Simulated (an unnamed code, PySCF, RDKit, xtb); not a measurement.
# Solving C3H2N+, step by step, part 2 of 2

Given the formula C3H2N+ (charge +1) and nothing else, which arrangement of the atoms is the most stable in the gas at 298.15 K, and what are its properties?

xtb, the unnamed code and PySCF; isolated molecules. The steps go on from the part before.

## 12. Density, orbitals and dipole (PBE0/def2-TZVPD)

The input, input.yaml:

```yaml
crystal:
  periodic: [false, false, false]
  atoms:
    - {symbol: C, position_ang: [0.000000, 0.000000, -1.863303]}
    - {symbol: C, position_ang: [0.000000, 0.000000, -0.645021]}
    - {symbol: C, position_ang: [0.000000, 0.000000, 0.709127]}
    - {symbol: N, position_ang: [0.000000, 0.000000, 1.864330]}
    - {symbol: H, position_ang: [0.000000, 0.000000, -2.947517]}
    - {symbol: H, position_ang: [0.000000, 0.000000, 2.882385]}
basis:
  gaussian:
    orbitals: def2-TZVPD
output:
  forces: true
  orbitals: {seedname: orbitals}
hamiltonian:
  xc: pbe0
total_charge: 1
```

Run with:

```sh
dft run input.yaml --threads 1 --pin off --max-ram 2610MiB --events-out events.jsonl --progress --plain --runs-dir runs
```

The program printed, cut to the lines that bear on the results:

```text
Warning: RAYON_NUM_THREADS=1 ignored (pool sized by the plan → 1); use --threads N
Functional definition: PBE0
  name "PBE0"
[...]
803 factors; their error is unknown
[...]
mean field -4618.50217746 eV, -169.7268244886 hartree, gradient 1.6e-5 eV, S^2 0.000000; 0 other end points of the search recorded, 0 dependent functions left out
[...]
reference -4618.50220023 eV, -169.7268253251 hartree; 13, 13 occupied and 153, 153 virtual orbitals, 803 factors
[...]
Atom 1 at     0.000000     0.000000    -0.645021 Å, force    -0.000000    -0.000000    -0.724893 eV/Å
Atom 2 at     0.000000     0.000000     0.709127 Å, force     0.000000     0.000000     0.871907 eV/Å
Atom 3 at     0.000000     0.000000     1.864330 Å, force     0.000000     0.000000    -1.084978 eV/Å
Atom 4 at     0.000000     0.000000    -2.947517 Å, force    -0.000000    -0.000000     0.368132 eV/Å
Atom 5 at     0.000000     0.000000     2.882385 Å, force     0.000000     0.000000    -0.399645 eV/Å
Dipole moment:    -0.000000     0.000000     0.227322 e Å
```

Run time: 4.5 s. Hardware: 1 thread of Intel Xeon Platinum 8259CL at 2.50GHz (Skylake/Cascade Lake), shared host.

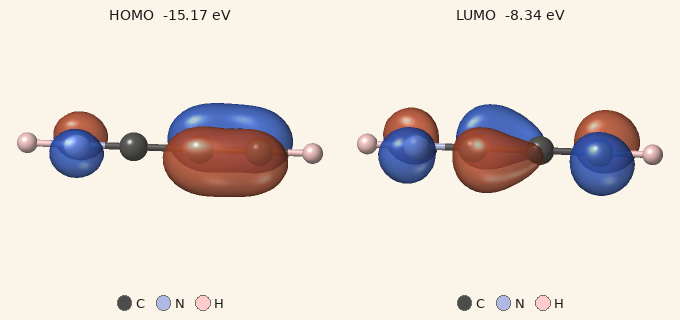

Frontier orbitals of this run, surfaces at ±0.2 Å^-3/2.

## 13. Frequencies after a tight-binding relaxation (GFN2-xTB)

The input, start.xyz:

```xyz
6
c231a
C      0.000000     0.000000    -1.863303
C      0.000000     0.000000    -0.645021
C      0.000000     0.000000     0.709127
N      0.000000     0.000000     1.864330
H      0.000000     0.000000    -2.947517
H      0.000000     0.000000     2.882385
```

Run with:

```sh
xtb start.xyz --gfn 2 --ohess tight --chrg 1
```

The program printed, cut to the lines that bear on the results:

```text
[...]
         ::                     SUMMARY                     ::
         :::::::::::::::::::::::::::::::::::::::::::::::::::::
         :: total energy              -9.774309478568 Eh    ::
         :: gradient norm              0.000245563895 Eh/a0 ::
         :: HOMO-LUMO gap              4.313619115321 eV    ::
         ::.................................................::
         :: SCC energy               -10.062908313350 Eh    ::
         :: -> isotropic ES            0.129608776038 Eh    ::
         :: -> anisotropic ES         -0.034117515073 Eh    ::
         :: -> anisotropic XC          0.034617353838 Eh    ::
         :: -> dispersion             -0.001894243180 Eh    ::
         :: repulsion energy           0.288598834782 Eh    ::
         :: add. restraining           0.000000000000 Eh    ::
         :: total charge               1.000000000000 e     ::
         :::::::::::::::::::::::::::::::::::::::::::::::::::::
[...]
          | TOTAL ENERGY               -9.774309478568 Eh   |
          | TOTAL ENTHALPY             -9.732290038386 Eh   |
          | TOTAL FREE ENERGY          -9.761742843302 Eh   |
          | GRADIENT NORM               0.000245466997 Eh/α |
[...]
```

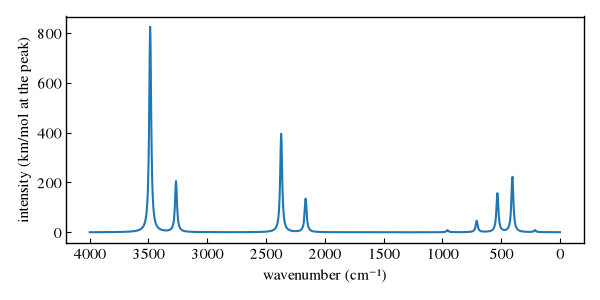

Harmonic infrared spectrum, unscaled, lines broadened by 10 cm⁻¹.

## 14. Electronic excitations (TD-PBE0/def2-SVPD)

An in-house driver calls PySCF's response routines at TD-PBE0/def2-SVPD; it has no typed input.

The program printed:

```text
coarse grid: 5560 points
cycle   1  E = -169.4975047613  dE =  9.331e-01  |g| = 2.988e-01  |ddm| = 1.810e+01
cycle   2  E = -169.4673709365  dE =  3.013e-02  |g| = 4.405e-01  |ddm| = 2.071e+00
cycle   3  E = -169.5151139198  dE = -4.774e-02  |g| = 1.740e-01  |ddm| = 8.027e-01
cycle   4  E = -169.5227211612  dE = -7.607e-03  |g| = 5.363e-02  |ddm| = 3.895e-01
cycle   5  E = -169.5233474072  dE = -6.262e-04  |g| = 1.530e-02  |ddm| = 1.311e-01
cycle   6  E = -169.5233824947  dE = -3.509e-05  |g| = 8.782e-03  |ddm| = 4.177e-02
cycle   7  E = -169.5234006435  dE = -1.815e-05  |g| = 4.946e-04  |ddm| = 2.284e-02
cycle   8  E = -169.5234007122  dE = -6.864e-08  |g| = 1.054e-04  |ddm| = 1.841e-03
final grid: 55360 points
cycle   9  E = -169.5459274682  dE = -1.145e-05  |g| = 2.584e-03  |ddm| = 1.488e-01
cycle  10  E = -169.5459283537  dE = -8.855e-07  |g| = 1.960e-03  |ddm| = 3.637e-02
cycle  11  E = -169.5459291191  dE = -7.654e-07  |g| = 8.861e-04  |ddm| = 1.122e-02
cycle  12  E = -169.5459293202  dE = -2.011e-07  |g| = 1.316e-04  |ddm| = 1.171e-03
cycle  13  E = -169.5459293235  dE = -3.302e-09  |g| = 7.031e-05  |ddm| = 2.923e-04
cycle  14  E = -169.5459293245  dE = -1.027e-09  |g| = 2.007e-05  |ddm| = 1.012e-04
cycle  15  E = -169.5459293246  dE = -1.058e-10  |g| = 6.137e-06  |ddm| = 4.109e-05
converged SCF energy = -169.5459293246

Static polarisability (au): isotropic 36.823, principal 20.368 20.368 69.733

Singlet excitations
state   eV       nm        f      main configurations
  1   4.6924    264.2   0.00000   H->L+1 0.38, H-1->L 0.38, H->L 0.12
  2   4.9309    251.4   0.00000   H-1->L+1 0.33, H->L 0.33, H-1->L 0.17
  3   4.9309    251.4   0.00000   H-1->L 0.33, H->L+1 0.33, H-1->L+1 0.17
  4   8.0935    153.2   0.00000   H-3->L 0.28, H-2->L+1 0.28, H-3->L+1 0.20
  5   8.3586    148.3   1.37231   H->L 0.35, H-1->L+1 0.35, H->L+1 0.11
  6   8.4381    146.9   0.00000   H-2->L 0.42, H-3->L+1 0.42
  7   8.4381    146.9   0.00000   H-2->L+1 0.42, H-3->L 0.42
  8   9.9579    124.5   0.00210   H->L+2 0.91

Triplet excitations (Tamm-Dancoff, eV): 3.7211 4.1275 4.1275
```

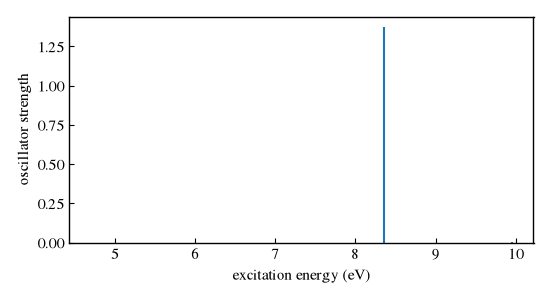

Vertical excitations as sticks.

The roots found:

```csv
excited state,energy (eV),strength
1,4.692,0.0000
2,4.931,0.0000
3,4.931,0.0000
4,8.094,0.0000
5,8.359,1.3723
6,8.438,0.0000
7,8.438,0.0000
8,9.958,0.0021
```

## 15. NMR shieldings (GIAO PBE0/pcSseg-1)

An in-house driver calls PySCF's response routines at GIAO PBE0/pcSseg-1; it has no typed input.

The program printed:

```text
coarse grid: 5560 points
cycle   1  E = -169.5947264828  dE =  9.668e-01  |g| = 3.031e-01  |ddm| = 2.558e+00
cycle   2  E = -169.5630135241  dE =  3.171e-02  |g| = 4.537e-01  |ddm| = 5.438e-01
cycle   3  E = -169.6124549065  dE = -4.944e-02  |g| = 1.706e-01  |ddm| = 3.712e-01
cycle   4  E = -169.6195445486  dE = -7.090e-03  |g| = 5.377e-02  |ddm| = 1.247e-01
cycle   5  E = -169.6201550927  dE = -6.105e-04  |g| = 1.594e-02  |ddm| = 3.532e-02
cycle   6  E = -169.6201938176  dE = -3.872e-05  |g| = 8.825e-03  |ddm| = 1.315e-02
cycle   7  E = -169.6202115884  dE = -1.777e-05  |g| = 4.267e-04  |ddm| = 5.207e-03
cycle   8  E = -169.6202116360  dE = -4.757e-08  |g| = 1.218e-04  |ddm| = 6.190e-04
final grid: 55360 points
cycle   9  E = -169.6430918761  dE = -1.255e-05  |g| = 2.921e-03  |ddm| = 4.721e-02
cycle  10  E = -169.6430928110  dE = -9.350e-07  |g| = 2.283e-03  |ddm| = 5.390e-03
cycle  11  E = -169.6430937278  dE = -9.168e-07  |g| = 1.030e-03  |ddm| = 1.919e-03
cycle  12  E = -169.6430939833  dE = -2.555e-07  |g| = 1.440e-04  |ddm| = 6.385e-04
cycle  13  E = -169.6430939870  dE = -3.631e-09  |g| = 8.114e-05  |ddm| = 1.170e-04
cycle  14  E = -169.6430939884  dE = -1.464e-09  |g| = 1.795e-05  |ddm| = 5.413e-05
cycle  15  E = -169.6430939885  dE = -8.419e-11  |g| = 6.147e-06  |ddm| = 1.587e-05
converged SCF energy = -169.6430939885

GIAO shielding tensors (ppm)
atom      isotropic    diamagn.    paramagn.     s11        s22        s33       span
  0 C       73.159     253.224    -180.064    -28.235    -28.235    275.949    304.184
  1 C      131.501     243.015    -111.514     54.326     54.326    285.850    231.525
  2 C       90.207     264.044    -173.837     -6.340     -6.340    283.302    289.643
  3 N      134.247     330.871    -196.624     29.077     29.078    344.586    315.509
  4 H       27.216      28.432      -1.216     22.131     22.131     37.387     15.255
  5 H       25.339      27.594      -2.255     18.444     18.444     39.127     20.683
```

Isotropic shieldings, averaged over atoms that the bond graph makes equivalent (absolute, not shifts):

```csv
atoms,shielding (ppm)
C1,73.2
C2,131.5
C3,90.2
N4,134.2
H5,27.22
H6,25.34
```

## 16. One electron fewer at the same geometry (PBE0/def2-TZVPD)

The input, input.yaml:

```yaml
basis:
  gaussian:
    orbitals: def2-TZVPD
crystal:
  periodic: [false, false, false]
  atoms:
    - {symbol: C, position_ang: [0.000000, 0.000000, -1.863303]}
    - {symbol: C, position_ang: [0.000000, 0.000000, -0.645021]}
    - {symbol: C, position_ang: [0.000000, 0.000000, 0.709127]}
    - {symbol: "N", position_ang: [0.000000, 0.000000, 1.864330]}
    - {symbol: H, position_ang: [0.000000, 0.000000, -2.947517]}
    - {symbol: H, position_ang: [0.000000, 0.000000, 2.882385]}
hamiltonian:
  xc: pbe0
magnetization:
  spin_polarized: true
  initial_magnetization: 1
total_charge: 2
```

Run with:

```sh
dft run input.yaml --threads 1 --pin off --max-ram 2610MiB --events-out events.jsonl --progress --plain --runs-dir runs
```

The program printed, cut to the lines that bear on the results:

```text
Warning: RAYON_NUM_THREADS=1 ignored (pool sized by the plan → 1); use --threads N
Functional definition: PBE0
  name "PBE0"
[...]
803 factors; their error is unknown
[...]
mean field -4600.84871070 eV, -169.0780715511 hartree, gradient 4.7e-5 eV, S^2 0.766941; 0 other end points of the search recorded, 0 dependent functions left out
reference -4600.84873172 eV, -169.0780723235 hartree; 13, 12 occupied and 153, 154 virtual orbitals, 803 factors
Total energy: -4600.84873172 eV, -169.0780723235 hartree
```

Run time: 6.9 s. Hardware: 1 thread of Intel Xeon Platinum 8259CL at 2.50GHz (Skylake/Cascade Lake), shared host.

Difference from the parent: 17.65 eV.

## 17. One electron more at the same geometry (PBE0/def2-TZVPD)

The input, input.yaml:

```yaml
crystal:
  periodic: [false, false, false]
  atoms:
    - {symbol: C, position_ang: [0.000000, 0.000000, -1.863303]}
    - {symbol: C, position_ang: [0.000000, 0.000000, -0.645021]}
    - {symbol: C, position_ang: [0.000000, 0.000000, 0.709127]}
    - {symbol: N, position_ang: [0.000000, 0.000000, 1.864330]}
    - {symbol: H, position_ang: [0.000000, 0.000000, -2.947517]}
    - {symbol: H, position_ang: [0.000000, 0.000000, 2.882385]}
basis:
  gaussian:
    orbitals: def2-TZVPD
magnetization:
  spin_polarized: true
  initial_magnetization: 1
hamiltonian:
  xc: {name: PBE0}
scf:
  lower_state_search: "off"
```

Run with:

```sh
dft run input.yaml --threads 1 --pin off --max-ram 2610MiB --events-out events.jsonl --progress --plain --runs-dir runs
```

The program printed, cut to the lines that bear on the results:

```text
Warning: RAYON_NUM_THREADS=1 ignored (pool sized by the plan → 1); use --threads N
Functional definition: PBE0
  name "PBE0"
[...]
803 factors; their error is unknown
[...]
mean field -4624.55448492 eV, -169.9492426852 hartree, gradient 4.1e-6 eV, S^2 0.762741; 0 other end points of the search recorded, 0 dependent functions left out
reference -4624.55451274 eV, -169.9492437074 hartree; 14, 13 occupied and 152, 153 virtual orbitals, 803 factors
Total energy: -4624.55451274 eV, -169.9492437074 hartree
Checks for a lower state left out: stability, starts, cluster_reference, orbital_swaps, neighbouring_geometries, increment
```

It took 4.8 s on 1 thread of Intel Xeon Platinum 8259CL at 2.50GHz (Skylake/Cascade Lake), shared host.

Parent less the species with the added electron: 6.05 eV.

## 18. The triplet at the same geometry (PBE0/def2-TZVPD)

input.yaml: that of step 17 with these lines changed.

```diff
@@ -12,8 +12,7 @@
     orbitals: def2-TZVPD
+hamiltonian:
+  xc: {name: PBE0}
 magnetization:
   spin_polarized: true
-  initial_magnetization: 1
-hamiltonian:
-  xc: {name: PBE0}
-scf:
-  lower_state_search: "off"
+  initial_magnetization: 2
+total_charge: 1
```

Run with:

```sh
dft run input.yaml --threads 1 --pin off --max-ram 2610MiB --events-out events.jsonl --progress --plain --runs-dir runs
```

The program printed, cut to the lines that bear on the results:

```text
Warning: RAYON_NUM_THREADS=1 ignored (pool sized by the plan → 1); use --threads N
Functional definition: PBE0
  name "PBE0"
[...]
803 factors; their error is unknown
[...]
mean field -4614.57392827 eV, -169.5824639935 hartree, gradient 7.4e-6 eV, S^2 2.011227; 4 other end points of the search recorded, 0 dependent functions left out
reference -4614.57395220 eV, -169.5824648728 hartree; 14, 12 occupied and 152, 154 virtual orbitals, 803 factors
Total energy: -4614.57395220 eV, -169.5824648728 hartree
```

Wall time 23 s (1 thread of Intel Xeon Platinum 8259CL at 2.50GHz (Skylake/Cascade Lake), shared host).

It lies 3.93 eV above the singlet.

## 19. Stability of the closed-shell solution (PBE0/def2-SVP)

The input, input.py:

```python
# C#CC#[NH+]
from pyscf import gto, dft

mol = gto.M(
    atom=[
    ('C', (0.000000, 0.000000, -1.863303)),
    ('C', (0.000000, 0.000000, -0.645021)),
    ('C', (0.000000, 0.000000, 0.709127)),
    ('N', (0.000000, 0.000000, 1.864330)),
    ('H', (0.000000, 0.000000, -2.947517)),
    ('H', (0.000000, 0.000000, 2.882385)),
],
    charge=1,
    basis='def2-svp',
    verbose=3,
    max_memory=1860,
)

myscf = dft.RKS(mol)
myscf.xc = 'pbe0'
myscf = myscf.density_fit(auxbasis='def2-universal-jkfit')
myscf.max_cycle = 100
myscf.grids.level = 3
myscf.kernel()
if not myscf.converged:
    myscf = myscf.newton().run(myscf.mo_coeff, myscf.mo_occ)

etot = myscf.e_tot
print(f'total energy: {etot:.8f} hartree')
mo_i, mo_e, stable_i, stable_e = myscf.stability(internal=True, external=True, return_status=True)
print('stable: internal', stable_i, 'external', stable_e)
```

Run with:

```sh
OMP_NUM_THREADS=1 python input.py
```

The program printed:

```text
converged SCF energy = -169.54080511452
total energy: -169.54080511 hartree
<class 'pyscf.df.df_jk.DFRKS'> wavefunction is stable in the internal stability analysis
<class 'pyscf.df.df_jk.DFRKS'> wavefunction is stable in the real -> complex stability analysis
<class 'pyscf.df.df_jk.DFRKS'> wavefunction is stable in the RHF/RKS -> UHF/UKS stability analysis
stable: internal True external True
```

## 20. What came out

What follows sums up all 2 parts.

```
                                                        quantity                                                                    value
                                          lowest structure found                                                 C#CC#[NH+], singlet, C∞v
                                                   next finalist                            C#C[N+]#C, singlet, 18.8 kcal/mol higher in G
                       share at equilibrium, among the finalists                                                                  100.0 %
                                                          funnel  50 starts, 31 minima at GFN2-xTB, 8 screening runs, 3 relaxed, 3 ranked
harmonic wavenumbers, lowest and highest (B3LYP-D3(BJ)/def2-SVP)                                                        227 and 3658 cm⁻¹
                             rotational constants, same geometry                                                              0.1426 cm⁻¹
                                   HOMO energy (PBE0/def2-TZVPD)                                                                -15.17 eV
                                   LUMO energy (PBE0/def2-TZVPD)                                                                 -8.34 eV
                                 HOMO–LUMO gap (PBE0/def2-TZVPD)                                                                  6.83 eV
                           lowest excitation (TD-PBE0/def2-SVPD)                                                      4.69 eV (f = 0.000)
             lowest triplet excitation, same level, Tamm-Dancoff                                                                  3.72 eV
                                      vertical ionisation energy                                                                 17.65 eV
                  vertical recombination energy (electron added)                                                                  6.05 eV
                                   vertical triplet less singlet                                                                 +3.93 eV
```

In words: `C#CC#[NH+]` comes out lowest. The margin of 18.8 kcal/mol over the next finalist is beyond the usual error of the last level; it says nothing of structures that weren't ranked. GFN2-xTB, HF/STO-3G, r2SCAN-D4/def2-SVP, B3LYP-D3(BJ)/def2-SVP, HF/def2-TZVPP and MP2/def2-TZVPP already put its bonding pattern lowest among the structures in one piece. A large T1 diagnostic among the finalists warns that one reference determinant may not suffice. It concerns: the finalist C=[C+]C#N (singlet). Lowest found is not proven lowest: the search is finite, and each finalist counts with one conformer. Patterns outside the rules of the enumeration were met only by chance.
